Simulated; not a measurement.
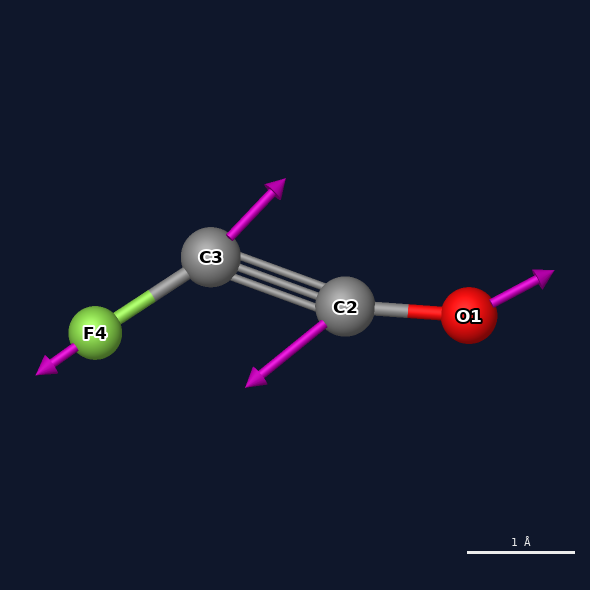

Arrows show the forces on the atoms, 1 Å of arrow for 1 eV/Å; forces under a tenth of the largest aren't drawn. State: neutral, doublet. Level of theory: r2SCAN-D4/def2-TZVPP.

> On which atom is the force largest, and how large is it?

On C2: 0.97 eV/Å.

List the force components in the frame of the picture (x right, y up, z towards the viewer), in eV/Å.

```json
{"atom": "O1", "Fx": "0.59", "Fy": "0.31", "Fz": "−0.07"}
{"atom": "C2", "Fx": "−0.74", "Fy": "−0.60", "Fz": "0.14"}
{"atom": "C3", "Fx": "0.53", "Fy": "0.56", "Fz": "−0.12"}
{"atom": "F4", "Fx": "−0.38", "Fy": "−0.27", "Fz": "0.06"}
```

The run behind this (4 atoms in its input) took 5 s of wall time on 2 threads (processor not recorded). The program was a development build.
